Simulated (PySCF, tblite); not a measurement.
# C3H4O2, a complex of two parts: NMR shifts, interaction energy, infrared bands, spin-spin couplings and core binding energies, part 2 of 3

tblite 0.8.0 and PySCF 2.14.0. Atoms count from 0, parts from 1.

## 5. Interaction energy: wB97M-D3(BJ)/def2-TZVPD

What the job is given:

```
{"job": {"kind": "inter", "xc": "wB97M-D3(BJ)", "basis": "def2-TZVPD", "pairs": false}, "charge": 0, "multiplicity": 1, "parts": [{"atoms": "0-4", "charge": 0, "multiplicity": 1}, {"atoms": "5-8", "charge": 0, "multiplicity": 1}]}
O      0.611527    -0.578001    -0.467330
C     -0.040019     0.427307     0.098884
O      0.448384     1.468953     0.446885
H      1.555489    -0.338354    -0.560666
H     -1.112701     0.177702     0.211712
C      3.415662     0.866296    -0.429386
C      3.909086    -0.088978    -0.985007
H      2.932225     1.694017     0.061103
H      4.364143    -0.927577    -1.479066
```

With the program's defaults for keys left out, this is: wB97M-D3(BJ)/def2-TZVPD interaction energy, counterpoise and uncorrected, gas phase.

The log of the run:

```text
part 1, own basis, geometry of the cluster
coarse grid: 20488 points
cycle   1  E = -189.7273388907  dE =  5.366e-01  |g| = 9.115e-01  |ddm| = 1.662e+00
cycle   2  E = -189.6447811050  dE =  8.256e-02  |g| = 1.210e+00  |ddm| = 1.049e+00
cycle   3  E = -189.8851946192  dE = -2.404e-01  |g| = 1.266e-01  |ddm| = 5.550e-01
cycle   4  E = -189.8874360626  dE = -2.241e-03  |g| = 5.642e-02  |ddm| = 7.524e-02
cycle   5  E = -189.8879800864  dE = -5.440e-04  |g| = 8.074e-03  |ddm| = 3.030e-02
cycle   6  E = -189.8880017868  dE = -2.170e-05  |g| = 1.988e-03  |ddm| = 8.134e-03
cycle   7  E = -189.8880043226  dE = -2.536e-06  |g| = 4.654e-04  |ddm| = 3.597e-03
final grid: 44368 points
cycle   8  E = -189.8879903398  dE = -1.661e-07  |g| = 2.939e-04  |ddm| = 1.657e-03
cycle   9  E = -189.8879903637  dE = -2.392e-08  |g| = 3.526e-04  |ddm| = 4.229e-04
cycle  10  E = -189.8879903844  dE = -2.072e-08  |g| = 6.260e-05  |ddm| = 1.701e-04
cycle  11  E = -189.8879903884  dE = -4.015e-09  |g| = 4.471e-05  |ddm| = 1.424e-04
cycle  12  E = -189.8879903890  dE = -6.099e-10  |g| = 8.421e-06  |ddm| = 5.708e-05
converged SCF energy = -189.8879903890

part 2, own basis, geometry of the cluster
coarse grid: 15304 points
cycle   1  E = -77.3669489736  dE =  8.715e-02  |g| = 2.289e-01  |ddm| = 3.845e+00
cycle   2  E = -77.3785993899  dE = -1.165e-02  |g| = 1.086e-01  |ddm| = 8.600e-01
cycle   3  E = -77.3814299023  dE = -2.831e-03  |g| = 1.657e-02  |ddm| = 1.456e-01
cycle   4  E = -77.3815137064  dE = -8.380e-05  |g| = 2.346e-03  |ddm| = 2.868e-01
cycle   5  E = -77.3815160082  dE = -2.302e-06  |g| = 7.974e-04  |ddm| = 2.084e-02
final grid: 33160 points
cycle   6  E = -77.3815249075  dE =  6.533e-08  |g| = 1.027e-03  |ddm| = 9.761e-03
cycle   7  E = -77.3815247114  dE =  1.961e-07  |g| = 1.380e-03  |ddm| = 2.115e-03
cycle   8  E = -77.3815251570  dE = -4.456e-07  |g| = 1.471e-05  |ddm| = 1.113e-03
cycle   9  E = -77.3815251572  dE = -1.943e-10  |g| = 3.303e-06  |ddm| = 3.024e-04
converged SCF energy = -77.3815251572

part 1, own basis, relaxed alone
coarse grid: 20488 points
cycle   1  E = -189.7280761570  dE =  5.409e-01  |g| = 9.116e-01  |ddm| = 1.661e+00
cycle   2  E = -189.6488847021  dE =  7.919e-02  |g| = 1.203e+00  |ddm| = 1.043e+00
cycle   3  E = -189.8856380309  dE = -2.368e-01  |g| = 1.237e-01  |ddm| = 5.485e-01
cycle   4  E = -189.8877614146  dE = -2.123e-03  |g| = 5.636e-02  |ddm| = 7.417e-02
cycle   5  E = -189.8883035702  dE = -5.422e-04  |g| = 8.011e-03  |ddm| = 3.014e-02
cycle   6  E = -189.8883249606  dE = -2.139e-05  |g| = 1.962e-03  |ddm| = 8.030e-03
cycle   7  E = -189.8883274240  dE = -2.463e-06  |g| = 4.621e-04  |ddm| = 3.524e-03
final grid: 44368 points
cycle   8  E = -189.8883183996  dE = -1.679e-07  |g| = 2.910e-04  |ddm| = 2.444e-03
cycle   9  E = -189.8883184237  dE = -2.410e-08  |g| = 3.425e-04  |ddm| = 4.704e-04
cycle  10  E = -189.8883184433  dE = -1.957e-08  |g| = 6.221e-05  |ddm| = 1.649e-04
cycle  11  E = -189.8883184472  dE = -3.866e-09  |g| = 4.570e-05  |ddm| = 1.295e-04
cycle  12  E = -189.8883184478  dE = -6.181e-10  |g| = 8.833e-06  |ddm| = 5.447e-05
converged SCF energy = -189.8883184478

part 2, own basis, relaxed alone
coarse grid: 15304 points
cycle   1  E = -77.3670539240  dE =  9.290e-02  |g| = 2.304e-01  |ddm| = 4.133e+00
cycle   2  E = -77.3787786390  dE = -1.172e-02  |g| = 1.098e-01  |ddm| = 9.646e-01
cycle   3  E = -77.3816650009  dE = -2.886e-03  |g| = 1.648e-02  |ddm| = 1.635e-01
cycle   4  E = -77.3817481154  dE = -8.311e-05  |g| = 2.266e-03  |ddm| = 3.068e-01
cycle   5  E = -77.3817504531  dE = -2.338e-06  |g| = 2.363e-04  |ddm| = 1.963e-02
final grid: 33160 points
cycle   6  E = -77.3817669954  dE = -4.911e-08  |g| = 7.615e-05  |ddm| = 1.067e-02
cycle   7  E = -77.3817669992  dE = -3.861e-09  |g| = 2.683e-05  |ddm| = 2.652e-03
cycle   8  E = -77.3817669995  dE = -3.104e-10  |g| = 2.485e-05  |ddm| = 5.939e-04
converged SCF energy = -77.3817669995

cluster
final grid: 77528 points
cycle   1  E = -267.2752096496  dE = -6.049e-03  |g| = 3.016e-02  |ddm| = 1.284e+00
cycle   2  E = -267.2756707797  dE = -4.611e-04  |g| = 1.699e-02  |ddm| = 2.760e-01
cycle   3  E = -267.2757394851  dE = -6.871e-05  |g| = 1.032e-02  |ddm| = 5.120e-02
cycle   4  E = -267.2757700485  dE = -3.056e-05  |g| = 2.561e-03  |ddm| = 3.361e-02
cycle   5  E = -267.2757724952  dE = -2.447e-06  |g| = 9.912e-04  |ddm| = 1.145e-02
cycle   6  E = -267.2757727191  dE = -2.239e-07  |g| = 2.990e-04  |ddm| = 1.927e-03
cycle   7  E = -267.2757727530  dE = -3.397e-08  |g| = 1.253e-04  |ddm| = 1.147e-03
cycle   8  E = -267.2757727572  dE = -4.123e-09  |g| = 4.684e-05  |ddm| = 3.486e-04
cycle   9  E = -267.2757727578  dE = -6.417e-10  |g| = 1.648e-05  |ddm| = 7.508e-05
converged SCF energy = -267.2757727578

part 1 in the basis of the cluster
final grid: 77528 points
cycle   1  E = -189.8880426776  dE = -5.350e-05  |g| = 1.107e-03  |ddm| = 6.905e-01
cycle   2  E = -189.8880431561  dE = -4.785e-07  |g| = 1.405e-04  |ddm| = 7.297e-02
cycle   3  E = -189.8880431670  dE = -1.090e-08  |g| = 5.280e-05  |ddm| = 8.028e-03
cycle   4  E = -189.8880431674  dE = -4.126e-10  |g| = 2.690e-05  |ddm| = 3.671e-04
converged SCF energy = -189.8880431674

part 2 in the basis of the cluster
final grid: 77528 points
cycle   1  E = -77.3816060387  dE = -8.134e-05  |g| = 1.917e-03  |ddm| = 3.410e-01
cycle   2  E = -77.3816099482  dE = -3.910e-06  |g| = 4.605e-04  |ddm| = 4.878e-02
cycle   3  E = -77.3816102173  dE = -2.691e-07  |g| = 1.091e-04  |ddm| = 1.146e-02
cycle   4  E = -77.3816102213  dE = -3.952e-09  |g| = 2.164e-05  |ddm| = 1.188e-03
cycle   5  E = -77.3816102216  dE = -3.625e-10  |g| = 5.342e-06  |ddm| = 5.243e-04
converged SCF energy = -77.3816102216

Interaction energy (kcal/mol)
  counterpoise       -5.423
  uncorrected        -5.511
  dispersion part    -1.583
  deformation         0.362
  binding            -5.061

Decomposition of the uncorrected value (kcal/mol)
  electrostatic      -8.547
  Pauli               8.769
  orbital            -4.149
  dispersion         -1.583

Charge of each part in the cluster: -0.019 0.019
```

Run time: 93 s. Hardware: 1 thread of Arm Neoverse N1, shared host; peak memory 0.66 GiB.

Contacts at this geometry (a selection, picked against the atoms' radii; other short pairs can be missing):

```tsv
atoms	distance (Å)	kind (by distance and angle)	angle (°)
H3···C5	2.22	inside the van der Waals sum	–
```

The decomposition goes in steps from the parts' own densities: electrostatics between them unchanged, then the rise on making their orbitals orthogonal (called Pauli here; it holds the exchange-correlation between the parts too, so it can be small or negative at long range), then orbital relaxation, then the dispersion term. Charges of the parts share the cluster's density out in proportion to the parts' own densities.

The SCF energies in the log hold no dispersion term; the tabulated energies do.

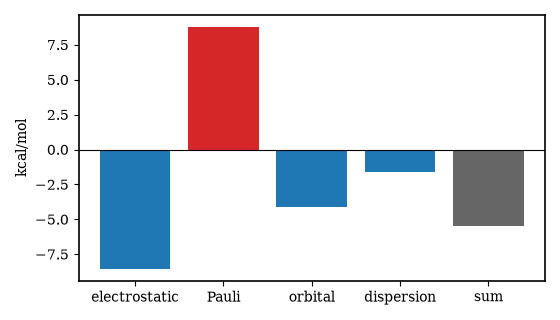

The terms of the uncorrected interaction energy.

The parts:

```tsv
part	SMILES	deformation (kcal/mol)	HOMO alone (eV)	charge in the cluster (e)
1	O=CO	0.21	-11.12	-0.019
2	C#C	0.15	-10.79	0.019
```

## 6. Counterpoise and decomposition: PBE0-D3(BJ)/def2-TZVPD

What the job is given:

```
{"job": {"kind": "inter", "xc": "PBE0", "basis": "def2-TZVPD", "disp": "d3bj"}, "charge": 0, "multiplicity": 1, "parts": [{"atoms": "0-4", "charge": 0, "multiplicity": 1}, {"atoms": "5-8", "charge": 0, "multiplicity": 1}]}
O      0.611527    -0.578001    -0.467330
C     -0.040019     0.427307     0.098884
O      0.448384     1.468953     0.446885
H      1.555489    -0.338354    -0.560666
H     -1.112701     0.177702     0.211712
C      3.415662     0.866296    -0.429386
C      3.909086    -0.088978    -0.985007
H      2.932225     1.694017     0.061103
H      4.364143    -0.927577    -1.479066
```

Method: PBE0-D3(BJ)/def2-TZVPD interaction energy, counterpoise and uncorrected, gas phase.

The log of the run:

```text
part 1, own basis, geometry of the cluster
coarse grid: 4504 points
cycle   1  E = -189.5034955603  dE =  5.241e-01  |g| = 8.768e-01  |ddm| = 1.632e+00
cycle   2  E = -189.1513402746  dE =  3.522e-01  |g| = 1.633e+00  |ddm| = 1.267e+00
cycle   3  E = -189.6302183465  dE = -4.789e-01  |g| = 2.747e-01  |ddm| = 8.814e-01
cycle   4  E = -189.6429539945  dE = -1.274e-02  |g| = 7.619e-02  |ddm| = 1.650e-01
cycle   5  E = -189.6439024216  dE = -9.484e-04  |g| = 1.243e-02  |ddm| = 3.874e-02
cycle   6  E = -189.6439333903  dE = -3.097e-05  |g| = 3.278e-03  |ddm| = 8.346e-03
cycle   7  E = -189.6439354947  dE = -2.104e-06  |g| = 7.084e-04  |ddm| = 2.157e-03
final grid: 44368 points
cycle   8  E = -189.6414380652  dE = -1.757e-05  |g| = 9.166e-03  |ddm| = 4.428e-02
cycle   9  E = -189.6414075856  dE =  3.048e-05  |g| = 1.600e-02  |ddm| = 1.052e-02
cycle  10  E = -189.6414511191  dE = -4.353e-05  |g| = 1.991e-03  |ddm| = 7.307e-03
cycle  11  E = -189.6414518140  dE = -6.949e-07  |g| = 2.850e-04  |ddm| = 1.010e-03
cycle  12  E = -189.6414518270  dE = -1.296e-08  |g| = 5.582e-05  |ddm| = 1.467e-04
cycle  13  E = -189.6414518276  dE = -6.496e-10  |g| = 1.097e-05  |ddm| = 3.993e-05
converged SCF energy = -189.6414518276

part 2, own basis, geometry of the cluster
coarse grid: 3416 points
cycle   1  E = -77.2344518459  dE =  9.362e-02  |g| = 3.117e-01  |ddm| = 2.137e+00
cycle   2  E = -77.2384908590  dE = -4.039e-03  |g| = 2.794e-01  |ddm| = 7.009e-01
cycle   3  E = -77.2594250425  dE = -2.093e-02  |g| = 1.431e-02  |ddm| = 2.974e-01
cycle   4  E = -77.2594758202  dE = -5.078e-05  |g| = 3.028e-03  |ddm| = 1.062e-01
cycle   5  E = -77.2594738264  dE =  1.994e-06  |g| = 4.058e-03  |ddm| = 4.676e-03
cycle   6  E = -77.2594779863  dE = -4.160e-06  |g| = 7.893e-05  |ddm| = 2.346e-03
final grid: 33160 points
cycle   7  E = -77.2559283696  dE = -1.424e-05  |g| = 3.131e-03  |ddm| = 7.891e-02
cycle   8  E = -77.2559288849  dE = -5.153e-07  |g| = 2.736e-03  |ddm| = 8.444e-03
cycle   9  E = -77.2559308668  dE = -1.982e-06  |g| = 2.500e-04  |ddm| = 4.904e-03
cycle  10  E = -77.2559308605  dE =  6.216e-09  |g| = 2.896e-04  |ddm| = 6.518e-04
cycle  11  E = -77.2559308818  dE = -2.128e-08  |g| = 1.164e-05  |ddm| = 1.953e-04
cycle  12  E = -77.2559308819  dE = -3.033e-11  |g| = 5.861e-07  |ddm| = 3.900e-05
converged SCF energy = -77.2559308819

part 1, own basis, relaxed alone
coarse grid: 4504 points
cycle   1  E = -189.5041833875  dE =  5.269e-01  |g| = 8.771e-01  |ddm| = 1.634e+00
cycle   2  E = -189.1631332304  dE =  3.411e-01  |g| = 1.618e+00  |ddm| = 1.252e+00
cycle   3  E = -189.6310707959  dE = -4.679e-01  |g| = 2.677e-01  |ddm| = 8.647e-01
cycle   4  E = -189.6431192260  dE = -1.205e-02  |g| = 7.594e-02  |ddm| = 1.624e-01
cycle   5  E = -189.6440638830  dE = -9.447e-04  |g| = 1.233e-02  |ddm| = 3.872e-02
cycle   6  E = -189.6440943901  dE = -3.051e-05  |g| = 3.217e-03  |ddm| = 8.280e-03
cycle   7  E = -189.6440964103  dE = -2.020e-06  |g| = 6.882e-04  |ddm| = 2.110e-03
final grid: 44368 points
cycle   8  E = -189.6417192707  dE = -1.723e-05  |g| = 9.161e-03  |ddm| = 4.466e-02
cycle   9  E = -189.6416875773  dE =  3.169e-05  |g| = 1.622e-02  |ddm| = 1.046e-02
cycle  10  E = -189.6417324687  dE = -4.489e-05  |g| = 1.934e-03  |ddm| = 7.403e-03
cycle  11  E = -189.6417331238  dE = -6.551e-07  |g| = 2.808e-04  |ddm| = 9.866e-04
cycle  12  E = -189.6417331363  dE = -1.251e-08  |g| = 5.756e-05  |ddm| = 1.452e-04
cycle  13  E = -189.6417331370  dE = -6.914e-10  |g| = 1.143e-05  |ddm| = 4.121e-05
converged SCF energy = -189.6417331370

part 2, own basis, relaxed alone
coarse grid: 3416 points
cycle   1  E = -77.2343751172  dE =  9.838e-02  |g| = 3.139e-01  |ddm| = 2.080e+00
cycle   2  E = -77.2384569172  dE = -4.082e-03  |g| = 2.813e-01  |ddm| = 8.103e-01
cycle   3  E = -77.2596400882  dE = -2.118e-02  |g| = 1.420e-02  |ddm| = 3.391e-01
cycle   4  E = -77.2596916301  dE = -5.154e-05  |g| = 1.741e-03  |ddm| = 1.154e-01
cycle   5  E = -77.2596922421  dE = -6.120e-07  |g| = 8.706e-05  |ddm| = 2.869e-03
final grid: 33160 points
cycle   6  E = -77.2561390380  dE = -1.412e-05  |g| = 3.154e-03  |ddm| = 1.478e-01
cycle   7  E = -77.2561395665  dE = -5.285e-07  |g| = 2.766e-03  |ddm| = 9.529e-03
cycle   8  E = -77.2561415933  dE = -2.027e-06  |g| = 2.143e-04  |ddm| = 5.633e-03
cycle   9  E = -77.2561415881  dE =  5.199e-09  |g| = 2.519e-04  |ddm| = 8.004e-04
cycle  10  E = -77.2561416041  dE = -1.607e-08  |g| = 1.282e-05  |ddm| = 1.715e-04
cycle  11  E = -77.2561416042  dE = -3.718e-11  |g| = 5.877e-07  |ddm| = 6.478e-05
converged SCF energy = -77.2561416042

cluster
final grid: 77528 points
cycle   1  E = -266.9044958361  dE = -6.866e-03  |g| = 3.405e-02  |ddm| = 1.265e+00
cycle   2  E = -266.9044757648  dE =  2.007e-05  |g| = 4.036e-02  |ddm| = 1.483e-01
cycle   3  E = -266.9047909961  dE = -3.152e-04  |g| = 1.616e-02  |ddm| = 4.175e-02
cycle   4  E = -266.9048518014  dE = -6.081e-05  |g| = 2.221e-03  |ddm| = 1.760e-02
cycle   5  E = -266.9048523471  dE = -5.458e-07  |g| = 1.848e-03  |ddm| = 5.381e-03
cycle   6  E = -266.9048529978  dE = -6.507e-07  |g| = 5.329e-04  |ddm| = 1.888e-03
cycle   7  E = -266.9048530462  dE = -4.836e-08  |g| = 1.497e-04  |ddm| = 6.514e-04
cycle   8  E = -266.9048530503  dE = -4.108e-09  |g| = 3.165e-05  |ddm| = 1.927e-04
cycle   9  E = -266.9048530505  dE = -1.951e-10  |g| = 7.981e-06  |ddm| = 4.530e-05
converged SCF energy = -266.9048530505

part 1 in the basis of the cluster
final grid: 77528 points
cycle   1  E = -189.6415058754  dE = -5.469e-05  |g| = 3.857e-04  |ddm| = 6.111e-01
cycle   2  E = -189.6415059234  dE = -4.795e-08  |g| = 4.807e-05  |ddm| = 1.997e-02
cycle   3  E = -189.6415059233  dE =  1.028e-10  |g| = 5.886e-05  |ddm| = 7.108e-04
cycle   4  E = -189.6415059239  dE = -5.816e-10  |g| = 1.578e-05  |ddm| = 3.875e-05
converged SCF energy = -189.6415059239

part 2 in the basis of the cluster
final grid: 77528 points
cycle   1  E = -77.2559980452  dE = -6.752e-05  |g| = 6.718e-04  |ddm| = 3.576e-01
cycle   2  E = -77.2559984095  dE = -3.644e-07  |g| = 2.827e-04  |ddm| = 1.518e-02
cycle   3  E = -77.2559984272  dE = -1.766e-08  |g| = 1.596e-04  |ddm| = 1.311e-03
cycle   4  E = -77.2559984329  dE = -5.716e-09  |g| = 6.800e-05  |ddm| = 2.940e-04
cycle   5  E = -77.2559984341  dE = -1.169e-09  |g| = 2.839e-06  |ddm| = 4.272e-05
cycle   6  E = -77.2559984341  dE = -2.530e-12  |g| = 3.152e-07  |ddm| = 1.660e-05
converged SCF energy = -77.2559984341

Interaction energy (kcal/mol)
  counterpoise       -5.728
  uncorrected        -5.805
  dispersion part    -1.116
  deformation         0.310
  binding            -5.418

Decomposition of the uncorrected value (kcal/mol)
  electrostatic      -8.337
  Pauli               8.181
  orbital            -4.532
  dispersion         -1.116

Charge of each part in the cluster: -0.020 0.020
```

It took 53 s on 1 thread of Arm Neoverse N1, shared host; peak memory 0.72 GiB.

Counterpoise interaction energy: -5.73 kcal/mol.

## 7. Interaction energy: MP2/def2-TZVPD

What the job is given:

```
{"job": {"kind": "inter", "xc": "MP2", "basis": "def2-TZVPD"}, "charge": 0, "multiplicity": 1, "parts": [{"atoms": "0-4", "charge": 0, "multiplicity": 1}, {"atoms": "5-8", "charge": 0, "multiplicity": 1}]}
O      0.611527    -0.578001    -0.467330
C     -0.040019     0.427307     0.098884
O      0.448384     1.468953     0.446885
H      1.555489    -0.338354    -0.560666
H     -1.112701     0.177702     0.211712
C      3.415662     0.866296    -0.429386
C      3.909086    -0.088978    -0.985007
H      2.932225     1.694017     0.061103
H      4.364143    -0.927577    -1.479066
```

Level: MP2/def2-TZVPD interaction energy, counterpoise and uncorrected, gas phase.

The log of the run:

```text
part 1, own basis, geometry of the cluster
final grid: 44368 points
cycle   1  E = -188.7253183777  dE =  5.464e-01  |g| = 7.735e-01  |ddm| = 1.583e+00
cycle   2  E = -188.7935157996  dE = -6.820e-02  |g| = 5.737e-01  |ddm| = 6.877e-01
cycle   3  E = -188.8478234503  dE = -5.431e-02  |g| = 6.293e-02  |ddm| = 2.733e-01
cycle   4  E = -188.8489619524  dE = -1.139e-03  |g| = 3.134e-02  |ddm| = 5.592e-02
cycle   5  E = -188.8492426430  dE = -2.807e-04  |g| = 8.841e-03  |ddm| = 2.489e-02
cycle   6  E = -188.8492949726  dE = -5.233e-05  |g| = 4.242e-03  |ddm| = 1.120e-02
cycle   7  E = -188.8493093600  dE = -1.439e-05  |g| = 1.460e-03  |ddm| = 7.242e-03
cycle   8  E = -188.8493108251  dE = -1.465e-06  |g| = 3.596e-04  |ddm| = 2.511e-03
cycle   9  E = -188.8493108941  dE = -6.900e-08  |g| = 6.211e-05  |ddm| = 6.500e-04
cycle  10  E = -188.8493108965  dE = -2.417e-09  |g| = 1.632e-05  |ddm| = 1.645e-04
cycle  11  E = -188.8493108966  dE = -1.441e-10  |g| = 3.123e-06  |ddm| = 3.155e-05
converged SCF energy = -188.8493108966

part 2, own basis, geometry of the cluster
final grid: 33160 points
cycle   1  E = -76.8275678383  dE =  1.411e-01  |g| = 2.428e-01  |ddm| = 2.269e+00
cycle   2  E = -76.8484082621  dE = -2.084e-02  |g| = 5.619e-02  |ddm| = 5.481e-01
cycle   3  E = -76.8498020204  dE = -1.394e-03  |g| = 1.046e-02  |ddm| = 4.708e-01
cycle   4  E = -76.8498451350  dE = -4.311e-05  |g| = 2.180e-03  |ddm| = 1.060e-01
cycle   5  E = -76.8498465044  dE = -1.369e-06  |g| = 4.013e-04  |ddm| = 4.662e-03
cycle   6  E = -76.8498465870  dE = -8.264e-08  |g| = 1.823e-04  |ddm| = 1.354e-03
cycle   7  E = -76.8498465971  dE = -1.008e-08  |g| = 6.809e-05  |ddm| = 8.554e-04
cycle   8  E = -76.8498465989  dE = -1.771e-09  |g| = 6.564e-06  |ddm| = 6.391e-04
cycle   9  E = -76.8498465989  dE = -3.698e-11  |g| = 1.551e-06  |ddm| = 4.407e-05
converged SCF energy = -76.8498465989

part 1, own basis, relaxed alone
final grid: 44368 points
cycle   1  E = -188.7263422915  dE =  5.521e-01  |g| = 7.730e-01  |ddm| = 1.582e+00
cycle   2  E = -188.7950373810  dE = -6.870e-02  |g| = 5.697e-01  |ddm| = 6.841e-01
cycle   3  E = -188.8484699153  dE = -5.343e-02  |g| = 6.228e-02  |ddm| = 2.706e-01
cycle   4  E = -188.8495952146  dE = -1.125e-03  |g| = 3.121e-02  |ddm| = 5.563e-02
cycle   5  E = -188.8498741175  dE = -2.789e-04  |g| = 8.868e-03  |ddm| = 2.472e-02
cycle   6  E = -188.8499267688  dE = -5.265e-05  |g| = 4.263e-03  |ddm| = 1.115e-02
cycle   7  E = -188.8499411957  dE = -1.443e-05  |g| = 1.445e-03  |ddm| = 7.228e-03
cycle   8  E = -188.8499426251  dE = -1.429e-06  |g| = 3.514e-04  |ddm| = 2.472e-03
cycle   9  E = -188.8499426905  dE = -6.541e-08  |g| = 6.099e-05  |ddm| = 6.342e-04
cycle  10  E = -188.8499426928  dE = -2.333e-09  |g| = 1.606e-05  |ddm| = 1.621e-04
cycle  11  E = -188.8499426929  dE = -1.403e-10  |g| = 3.120e-06  |ddm| = 3.140e-05
converged SCF energy = -188.8499426929

part 2, own basis, relaxed alone
final grid: 33160 points
cycle   1  E = -76.8280389860  dE =  1.479e-01  |g| = 2.432e-01  |ddm| = 2.346e+00
cycle   2  E = -76.8488614501  dE = -2.082e-02  |g| = 5.620e-02  |ddm| = 5.191e-01
cycle   3  E = -76.8502501995  dE = -1.389e-03  |g| = 1.062e-02  |ddm| = 4.974e-01
cycle   4  E = -76.8502940077  dE = -4.381e-05  |g| = 2.214e-03  |ddm| = 1.070e-01
cycle   5  E = -76.8502954274  dE = -1.420e-06  |g| = 3.547e-04  |ddm| = 5.266e-03
cycle   6  E = -76.8502955074  dE = -7.995e-08  |g| = 9.375e-05  |ddm| = 1.526e-03
cycle   7  E = -76.8502955124  dE = -5.062e-09  |g| = 1.038e-05  |ddm| = 1.317e-03
cycle   8  E = -76.8502955125  dE = -7.580e-11  |g| = 3.400e-06  |ddm| = 7.735e-05
converged SCF energy = -76.8502955125

cluster
final grid: 7912 points
cycle   1  E = -265.7028605012  dE = -5.045e-03  |g| = 2.764e-02  |ddm| = 1.137e+00
cycle   2  E = -265.7032958721  dE = -4.354e-04  |g| = 1.072e-02  |ddm| = 2.727e-01
cycle   3  E = -265.7033660818  dE = -7.021e-05  |g| = 6.235e-03  |ddm| = 8.193e-02
cycle   4  E = -265.7033818243  dE = -1.574e-05  |g| = 1.636e-03  |ddm| = 2.529e-02
cycle   5  E = -265.7033835220  dE = -1.698e-06  |g| = 5.623e-04  |ddm| = 5.432e-03
cycle   6  E = -265.7033837199  dE = -1.978e-07  |g| = 1.918e-04  |ddm| = 1.617e-03
cycle   7  E = -265.7033837455  dE = -2.562e-08  |g| = 9.683e-05  |ddm| = 4.398e-04
cycle   8  E = -265.7033837526  dE = -7.081e-09  |g| = 2.734e-05  |ddm| = 2.461e-04
cycle   9  E = -265.7033837532  dE = -6.818e-10  |g| = 9.351e-06  |ddm| = 7.390e-05
converged SCF energy = -265.7033837532

part 1 in the basis of the cluster
final grid: 7912 points
cycle   1  E = -188.8493634552  dE = -5.149e-05  |g| = 1.354e-03  |ddm| = 6.452e-01
cycle   2  E = -188.8493640093  dE = -5.541e-07  |g| = 1.612e-04  |ddm| = 7.106e-02
cycle   3  E = -188.8493640197  dE = -1.045e-08  |g| = 1.625e-05  |ddm| = 7.869e-03
cycle   4  E = -188.8493640198  dE = -7.850e-11  |g| = 1.051e-05  |ddm| = 1.940e-04
converged SCF energy = -188.8493640198

part 2 in the basis of the cluster
final grid: 7912 points
cycle   1  E = -76.8498990823  dE = -5.180e-05  |g| = 1.479e-03  |ddm| = 3.290e-01
cycle   2  E = -76.8499010255  dE = -1.943e-06  |g| = 3.196e-04  |ddm| = 4.069e-02
cycle   3  E = -76.8499011430  dE = -1.175e-07  |g| = 4.471e-05  |ddm| = 7.332e-03
cycle   4  E = -76.8499011446  dE = -1.682e-09  |g| = 1.391e-05  |ddm| = 8.519e-04
cycle   5  E = -76.8499011448  dE = -1.159e-10  |g| = 5.322e-06  |ddm| = 1.252e-04
converged SCF energy = -76.8499011448

Interaction energy (kcal/mol)
  counterpoise       -4.488
  uncorrected        -5.165
  dispersion part     0.000
  deformation         0.200
  binding            -4.288

Decomposition of the uncorrected value (kcal/mol)
  electrostatic      -8.920
  Pauli               9.763
  orbital            -3.494
  dispersion          0.000
  correlation        -2.514

Charge of each part in the cluster: -0.013 0.013
```

Wall time 14 s (1 thread of Arm Neoverse N1, shared host); peak memory 0.67 GiB.

In short: -4.49 kcal/mol with counterpoise, basis-set superposition error 0.68.

(Continued in part 3 of 3.)
